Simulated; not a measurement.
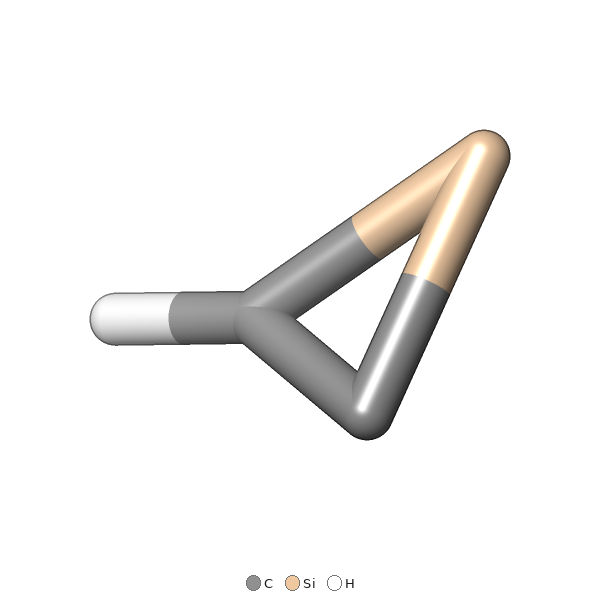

State: neutral, doublet. The geometry was computed by an optimisation with PBE0-D4/def2-TZVP. No frequency run is at hand to confirm it as a minimum. Method: UKS PBE0-D4/def2-TZVPP.

What does the calculation give?

The species is C2HSi.
- HOMO energy (Kohn–Sham orbital): −6.16 eV
- ⟨S²⟩ of the determinant: 0.759

Timing: the PBE0-D4/def2-TZVPP run behind this (4 atoms in its input) took 2 s of wall time on 2 threads of Arm Neoverse V1. The host was shared with other jobs. The program was a development build.
